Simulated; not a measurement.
# Calculations on Si₂H₇OCl

**1. Relaxation**

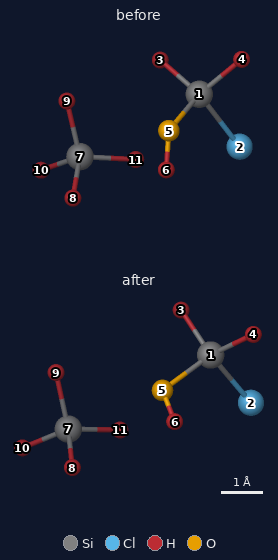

The structure of Si2H7OCl before (top) and after (bottom) a relaxation, at one scale.

The picture is a ball-and-stick view, seen from a free direction.

The run was meant to prepare an end point of a later path (reaction) calculation, from a guessed geometry; whether the relaxed structure still is that end point isn't judged here.

Method: RKS PBE-D4/def2-SVP. Set-up: no spin polarisation; force threshold 0.03 eV/Å; at most 50 steps.

Q: Summarise the run.

A: Over 15 accepted moves (19 points after the start) the energy falls by 0.207 eV. Largest force component: 0.69 eV/Å at the start, 0.019 eV/Å at the end. The line search rejected the trial steps at points 3, 7, 10, 14 of the run, counted from 0. H3 moves most after the best rigid fit: 0.65 Å. By element the largest moves are H 0.65 Å, O 0.39 Å, Si 0.36 Å, Cl 0.35 Å. Near-neighbour distances that change, for instance: Si1–Si7 3.433 → 4.090 Å, Si1–Cl2 2.116 → 2.083 Å, Si7–H11 1.476 → 1.502 Å. Among the angles between lasting bonds that change: H3–Si1–O5 112.8° → 105.2°, H4–Si1–O5 107.8° → 111.7°, H3–Si1–H4 110.6° → 112.6°. Among other motions, groups turn about Si1–O5 by about 70°.

Limits of the set-up: the start holds two separate molecules, 2.5 Å apart at their closest, whose relative position is a soft coordinate.

**2. Relaxation**

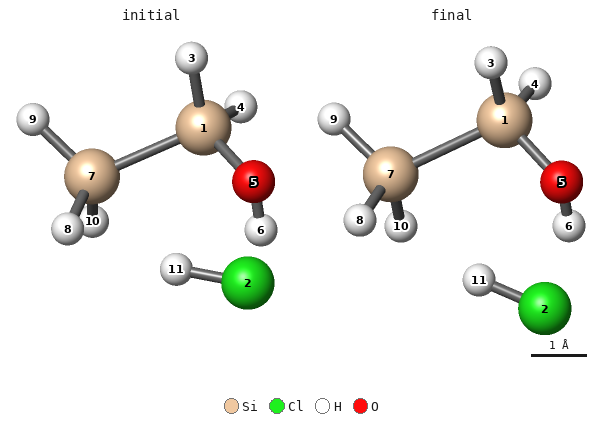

The structure of Si$_{2}$H$_{7}$OCl before (left) and after (right) a relaxation, at one scale.

Style: ball-and-stick. Shown at a tilt.

The run was meant to prepare an end point of a later path (reaction) calculation, from a guessed geometry; whether the relaxed structure still is that end point isn't judged here.

Theory: RKS PBE-D4/def2-SVP. Settings: no spin polarisation; force threshold 0.03 eV/Å; at most 50 steps.

What changed between the two?

Answer. Cl2 moves most after the best rigid fit: 0.47 Å. Largest moves by element: Cl 0.47 Å, H 0.47 Å, O 0.26 Å, Si 0.17 Å. Among the contacts that change: Si1–Si7 2.263 → 2.367 Å, Cl2–H11 1.347 → 1.312 Å. Among the angles between lasting bonds that change: Si1–O5–H6 110.7° → 113.4°, Si1–Si7–H10 112.1° → 110.0°. Among other motions, groups turn about Si1–Si7 by about 20°. After 8 accepted moves (9 points after the start) the energy has fallen by 3.60 kcal/mol. Largest force component: 0.87 eV/Å at the start, 0.014 eV/Å at the end. The line search rejected the trial step at point 6 of the run, counted from 0. The run took 23 s on 2 threads of Arm Neoverse V1, on a shared host, peak memory 0.14 GiB.

**3. Path**

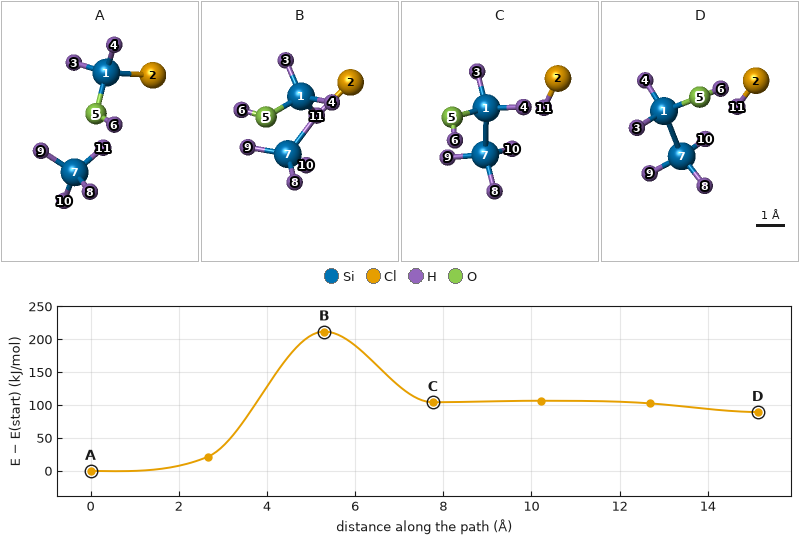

A nudged-elastic-band calculation for Si$_{2}$H$_{7}$OCl, made up at the start of SiH₃OCl and SiH$_{4}$. Images are numbered from 0 (start) to 6 (end). Frames A to D are images 0, 2, 3, 6. Style: ball-and-stick. Shown from a free direction.

These are results of RKS PBE-D4/def2-SVP, not measurements. Set-up: 5 movable images; climbing image; force threshold 0.05 eV/Å; iteration limit 60; starting path through a guess of the saddle point.

Q: Read off the barrier and say what moves.

A: The path has more than one stage, and so few images may leave a stage unresolved. Breaking: Si1–Cl2 (2.08 → 2.55 at the top → 3.86 Å), Si7–H11 (1.50 → 1.76 at the top → 2.77 Å). Forming: Cl2–H11 (3.32 → 1.74 at the top → 1.31 Å), Si1–Si7 (4.09 → 2.62 at the top → 2.37 Å). The energy climbs by 211.9 kJ/mol to image 2 and then falls by 122.5 kJ/mol, so the end point sits at +89.5 kJ/mol. The band converged in 39 iterations. The largest component of the band force went from 10 to 0.039 eV/Å. The climbing image converged on the top of the path. Its vibrational analysis gives one imaginary mode (598i cm⁻¹), as a transition state must have.

Limits of the set-up: the start holds two separate molecules, 3.0 Å apart at their closest, whose relative position is a soft coordinate.
